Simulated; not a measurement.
## Electronic structure of B2ClHOSi (SMILES ClBB1[O+]=[Si-]1) in real space

Input file:

```
crystal:
  periodic: [false, false, false]
  atoms:
    - {symbol: B, position_ang: [0.865492, 0.539450, -0.338634]}
    - {symbol: B, position_ang: [0.321876, 2.098875, -0.399828]}
    - {symbol: Cl, position_ang: [0.784263, 3.111539, -1.760824]}
    - {symbol: O, position_ang: [0.529428, -0.728395, -0.678794]}
    - {symbol: Si, position_ang: [2.106258, -0.933951, 0.065058]}
    - {symbol: H, position_ang: [-0.277920, 2.637867, 0.499215]}
basis:
  gaussian:
    orbitals: def2-TZVPD
hamiltonian:
  xc: {name: PBE0}
output: {forces: true, orbitals: {seedname: orbitals}}
```

Launched as:

```sh
dft run input.yaml --threads 1 --pin off --max-ram 2610MiB --events-out events.jsonl --progress --plain --runs-dir runs
```

Geometry: PBE0-D3(BJ)/def2-SVP.

The calculation used isolated molecule in a Gaussian basis; Kohn-Sham density functional theory, functional PBE0.

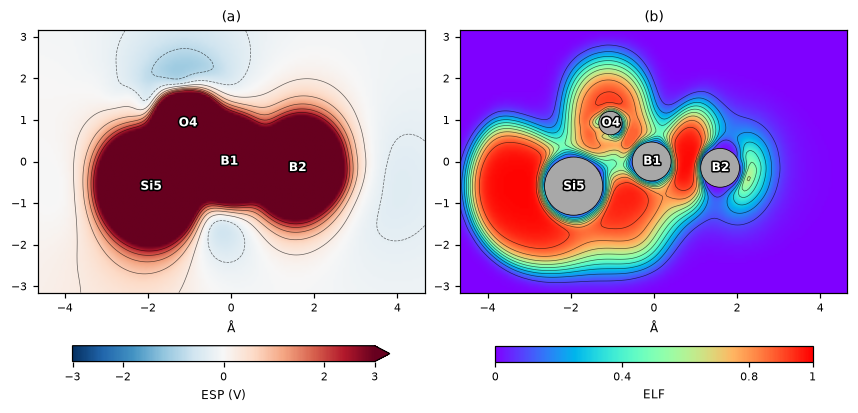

Figure 1. (a) molecular electrostatic potential; (b) electron localisation function on the plane of atoms B1, Si5 and O4. Grey discs cover the atomic cores in the ELF map.

What do the fields say about this system?

- The plane passes through B, O and Si nuclei.
- B–O (1.36 Å): the ELF peaks at about 0.85 between the atoms; a polar covalent bond.
- B–B (1.65 Å): the ELF peaks at about 1 between the atoms (a covalent bond).
- Si–O (1.76 Å): the ELF peaks at about 0.80 between the atoms: a polar covalent bond.
- Si–B (1.97 Å): the ELF peaks at about 0.65 between the atoms.
- The ELF also peaks beside Si5 and O4, away from the bonds: lone-pair regions.
- In this plane, outside the dense part of the molecule, the potential is most negative (−1.1 V) near O4.

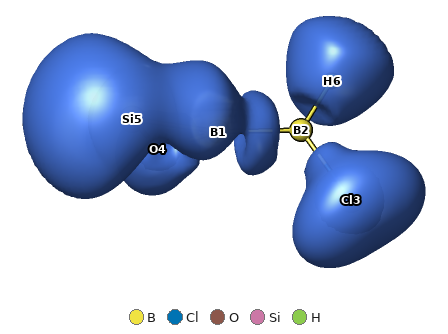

Figure 2. Isosurface of the ELF at 0.75 (blue), seen at a tilt. Core shells and regions of very low density are left out.

Identify the bonds, lone pairs and shells in this picture.

The surface consists of one region around a hydrogen nucleus, one region on Cl in which the atom's valence shell and bonds are merged, one region on O in which the atom's valence shell and bonds are merged and one joined region spread over several atoms (B, Si), in which their bonds and any lone pairs are merged.

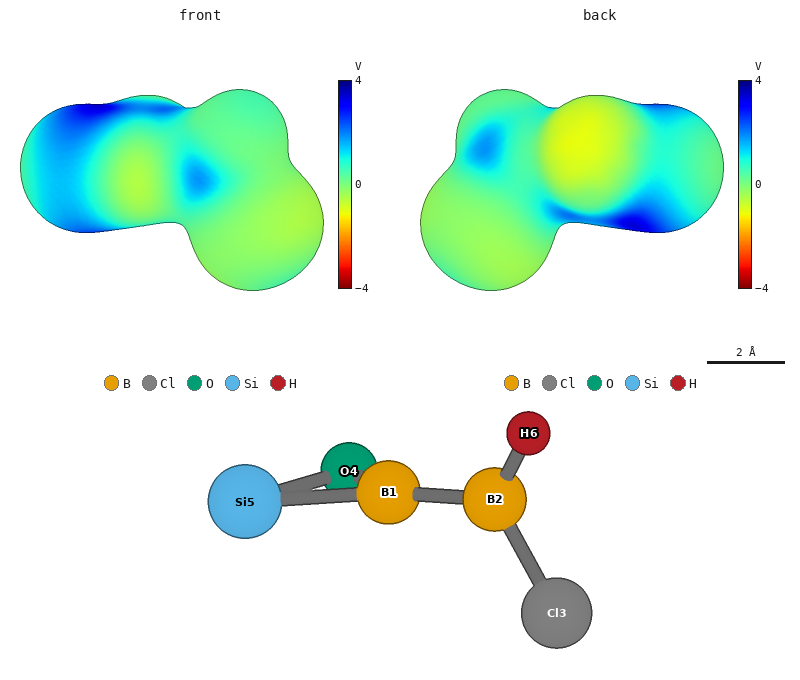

Figure 3. The electrostatic potential painted on the density surface at 0.004 e/bohr³, seen from the front and from behind; red is negative and blue positive. The bare structure is drawn below in the same view.

Describe the electrostatic potential map.

The most negative region (about −1.0 V) lies over O4, the most positive (about +3.2 V) over Si5. Cl3 shows a σ-hole: about +0.5 V at the tip opposite its bond, against about −0.3 V on its flanks. O4 is a likely acceptor of a hydrogen bond.

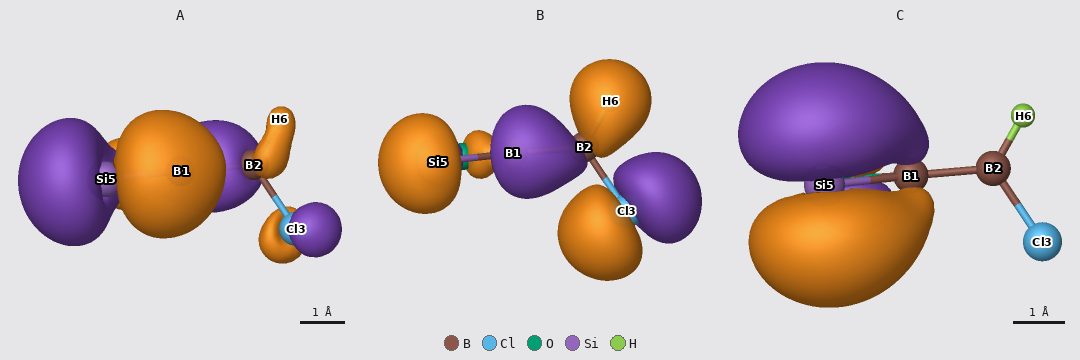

Figure 4. Three frontier orbitals at ±0.08 Å⁻³ᐟ² (orange and purple are the two phases), in no order.

Which picture is the HOMO−1, the HOMO and the LUMO?

B is the HOMO−1 (−8.35 eV). It lies mainly on Cl3 (about 50 %), B2 (about 15 %), B1 (about 10 %), H6 (about 10 %) and Si5 (about 10 %). A is the HOMO (−6.34 eV). By Hirshfeld shares it lies mainly on Si5 (about 45 %), B1 (about 30 %), O4 (about 10 %) and B2 (about 10 %). C is the LUMO (−2.94 eV). Its weight (Hirshfeld) is mainly on Si5 (about 75 %), O4 (about 10 %) and B1 (about 10 %).

What is the HOMO–LUMO gap?

3.40 eV between the orbital energies.

Time and hardware: the run behind this (6 atoms in its input) needed 12 s of wall time on one thread of Arm Neoverse V2. The host was shared, and the program was a development build.
